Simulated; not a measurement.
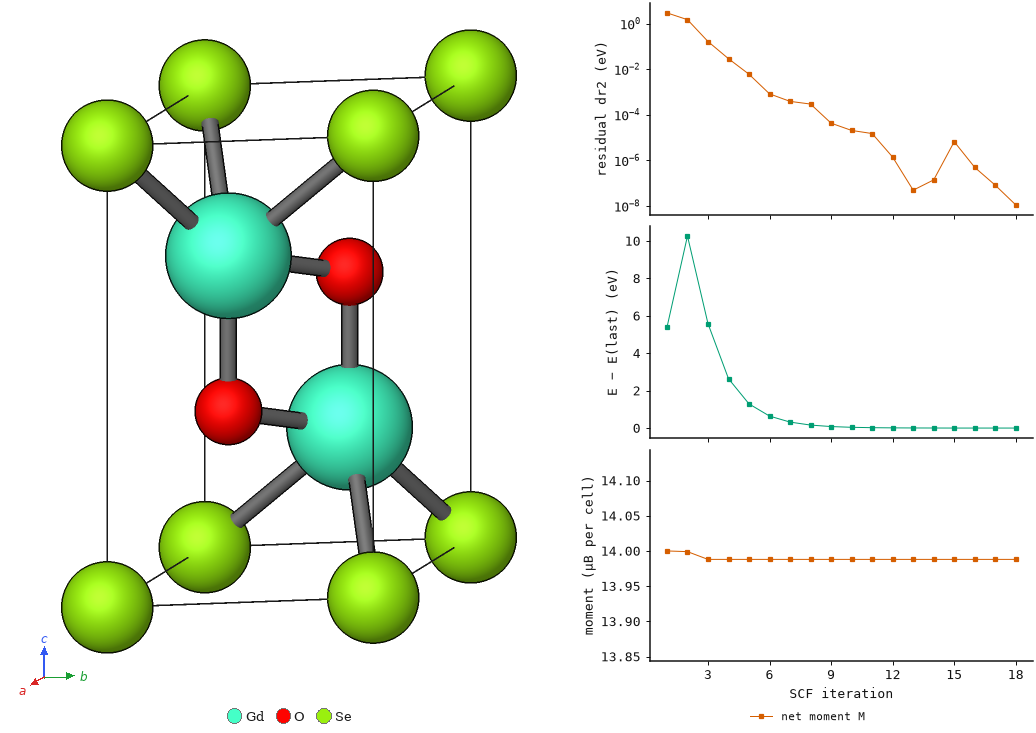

Beside the plot: the structure in its conventional cell.

The plot shows the SCF iterations of a calculation: density residual dr2, Harris–Foulkes energy less its last value, magnetic moments. dr2 is the charge part; the magnetisation has a residual of its own.

Gd₂SeO₂ (5 atoms in the cell), run with an electronic-structure code.

```
crystal:
  lattice:
    - [3.09112292, 0.0, 0.0]
    - [-1.54556146, 2.67699097, 0.0]
    - [0.0, 0.0, 5.46375579]
  atoms:
    - { symbol: Gd, position: [0.3333333333, 0.6666666667, 0.2890824529], spin: 7.54 }
    - { symbol: Gd, position: [0.6666666667, 0.3333333333, 0.7109175471], spin: 7.54 }
    - { symbol: O, position: [0.3333333333, 0.6666666667, 0.625921654] }
    - { symbol: O, position: [0.6666666667, 0.3333333333, 0.374078346] }
    - { symbol: Se, position: [0.0, 0.0, 0.0] }
basis:
  ecutwfc: 420
kpoints:
  mp_grid: { grid: [9, 9, 4] }
hamiltonian:
  xc: pbesol
  hubbard: { sites: [{ species: Gd, l: f, u_eff: 6.0 }] }
scf:
  occupations: { method: gaussian, width: 0.02 }
  lower_state_search: "off"
  max_iter: 80
output:
  forces: true
  eigenvalues: true
  stress: true
magnetization:
  spin_polarized: true
```

Launched with:
```bash
dft run input.yaml --threads 8 --pin off --max-ram 14336MiB --backend cpu --events-out ev --progress --plain --runs-dir out
```

Question: Was self-consistency reached?

Answer: It converged, after 18 iterations. The residual falls unevenly and jumps up by a factor of two or more twice on the way down, most sharply at step 15 (by a factor of about 50). The program keeps the magnetisation out of the quasi-Newton mixer until iteration 13 and then restarts the mixer with it. From the first spectrum the program read the system as an insulator and chose the Resta preconditioner.

Question: How do the moments develop?

Answer: The net moment stays at 14.0 μB per cell.

Question: Is anything amiss with this input?

Answer: The input holds a fault (a lattice far too small). The SCF closed all the same, which doesn't make the results meaningful for the real system.

Timing: the run behind this (5 atoms in its input) took 5.1 s of wall time on 8 threads of Arm Neoverse V2, with a peak memory of 0.61 GiB. The host was shared, so the time is rough. The program was a development build.
